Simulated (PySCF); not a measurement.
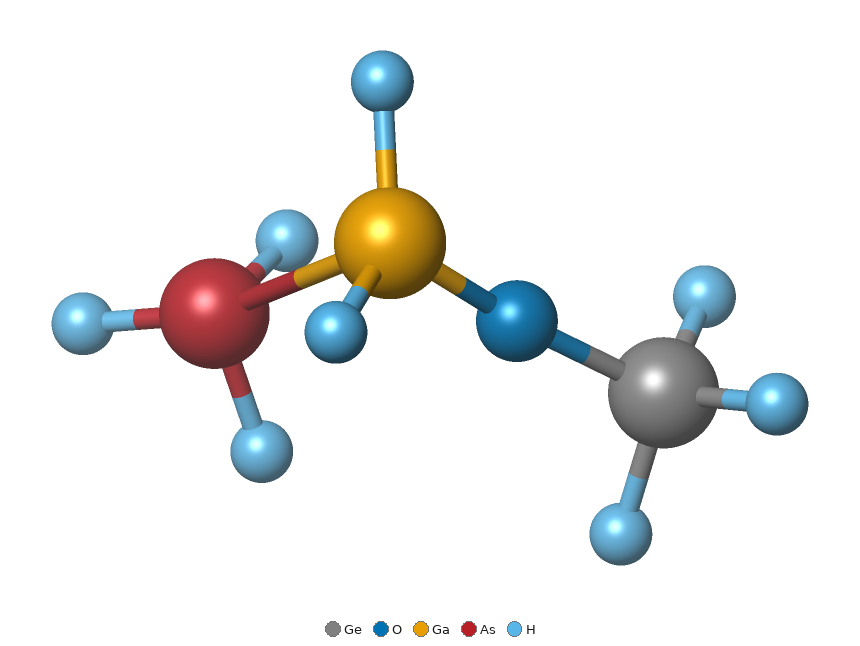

A ball-and-stick model of a molecule.

The computed structure is the end point of a GFN2-xTB optimisation. No frequency run is at hand to confirm it as a minimum.

**Which formula does it have?**

AsGaGeH₈O, 12 atoms: 1 arsenic, 1 gallium, 1 germanium, 8 hydrogen and 1 oxygen.

**Write the SMILES.**

[GeH3][O][GaH2-][AsH3+]

**How many bonds of each kind are drawn?**

3 As–H, 3 Ge–H, 2 Ga–H, 1 As–Ga, 1 Ga–O, 1 Ge–O.

More results for the same structure follow; atom numbers are the same in all pictures, views and colours differ.

### Geometry

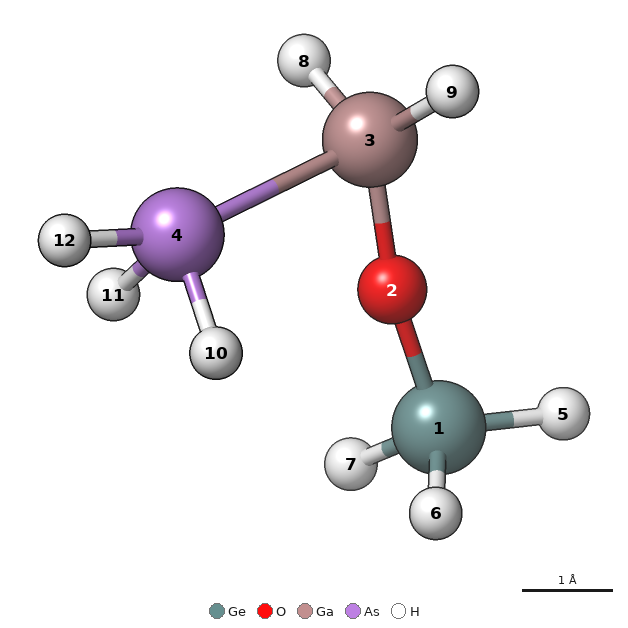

Atoms carry their numbers in the input. No frequency run is at hand to confirm it as a minimum.

**Describe the coordination of atom 1.**

Ge1 has 4 neighbours (O2 at 1.74, H5 at 1.50, H6 at 1.51, H7 at 1.50 Å); the arrangement is tetrahedral.

**Which bond is the longest?**

Ga3–As4, 2.763 Å.

### Quadrupole coupling

No frequency run is at hand to confirm it as a minimum. Electric field gradients from the ground-state density, B3LYP/pcJ-1 (pcSseg-1 on As) (pcSseg-1 on Ga) (pcSseg-1 on Ge) (PySCF 2.14.0), non-relativistic apart from any core potentials.

Give the largest field-gradient component, the quadrupole coupling constant and the asymmetry for 73Ge at Ge1 (Q = −196 mb), 17O at O2 (Q = −25.6 mb), 69Ga at Ga3 (Q = 171 mb), 75As at As4 (Q = 314 mb), 2H at H5 (Q = 2.86 mb), 2H at H6 (Q = 2.86 mb), 2H at H7 (Q = 2.86 mb), 2H at H8 (Q = 2.86 mb).

| atom | V_zz (a.u.) | e²qQ/h (MHz) | η |
| --- | --- | --- | --- |
| Ge1 | 1.464 | −67.4 | 0.03 |
| O2 | 1.360 | −8.18 | 0.33 |
| Ga3 | 2.999 | 120.5 | 0.49 |
| As4 | −1.990 | −146.8 | 0.16 |
| H5 | 0.156 | 0.105 | 0.02 |
| H6 | 0.154 | 0.103 | 0.02 |
| H7 | 0.155 | 0.104 | 0.02 |
| H8 | 0.121 | 0.082 | 0.05 |

### Charges

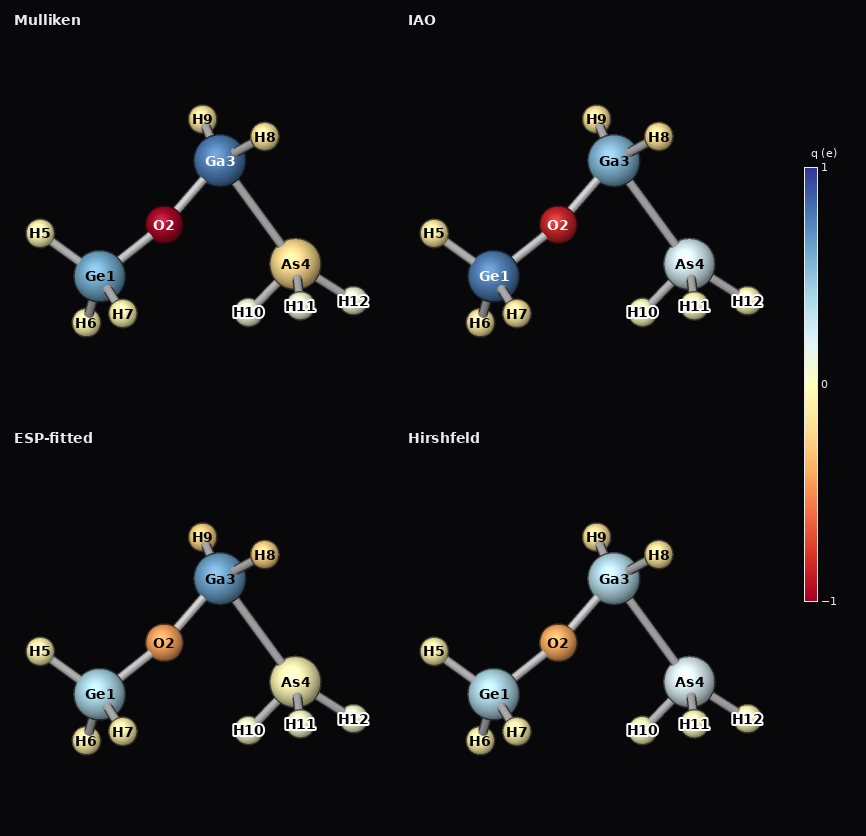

Atomic charges of one calculation by 4 schemes, on one colour scale. No frequency run is at hand to confirm it as a minimum. Method: PBE0/pcSseg-1 (PySCF 2.14.0).

**On which atom do the schemes disagree most?**

On O2 (from −0.97 to −0.40 e).

List the charges (e), one line for each set of equivalent atoms.

| atom | Mulliken | IAO | ESP-fitted | Hirshfeld |
| --- | --- | --- | --- | --- |
| Ge1 | 0.59 | 0.75 | 0.40 | 0.38 |
| O2 | −0.97 | −0.85 | −0.43 | −0.40 |
| Ga3 | 0.75 | 0.54 | 0.63 | 0.35 |
| As4 | −0.20 | 0.23 | −0.03 | 0.20 |
| H5 | −0.04 | −0.11 | −0.07 | −0.07 |
| H6 | −0.05 | −0.12 | −0.09 | −0.08 |
| H7 | −0.05 | −0.12 | −0.09 | −0.08 |
| H8 | −0.14 | −0.16 | −0.23 | −0.14 |
| H9 | −0.14 | −0.16 | −0.24 | −0.14 |
| H10 | 0.09 | 0.00 | 0.05 | −0.01 |
| H11 | 0.09 | 0.00 | 0.04 | −0.01 |
| H12 | 0.08 | −0.01 | 0.06 | −0.01 |

### NMR shielding

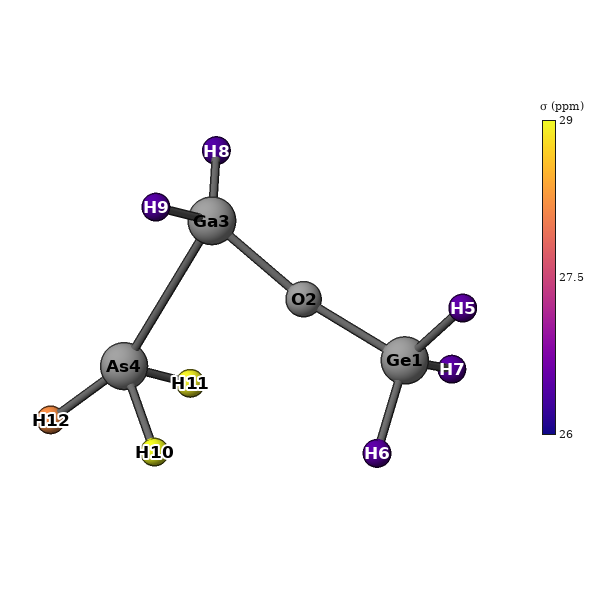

Atoms are coloured by their isotropic NMR shieldings (H only, the others grey). No frequency run is at hand to confirm it as a minimum. Method: GIAO PBE0/pcSseg-1 NMR shielding, non-relativistic, gas phase (PySCF 2.14.0).

List the isotropic NMR shieldings of the H atoms.

```tsv
atom	σ (ppm)
H5	26.52
H6	26.50
H7	26.48
H8	26.41
H9	26.45
H10	29.00
H11	28.94
H12	28.19
```

Mulliken values depend strongly on the basis set and can even reverse the polarity of a bond. The geometry is semi-empirical. Around As, Ga, Ge such bond lengths and angles can be off by a tenth of an ångström or more and by several degrees, and values that hang on the shape move with them.

Of two timed runs behind this (inputs of 12 atoms), the shorter took 54 s of wall time and the longer 83 s, on one thread (processor not recorded). Among them: PBE0/pcSseg-1 NMR shielding, 54 s.
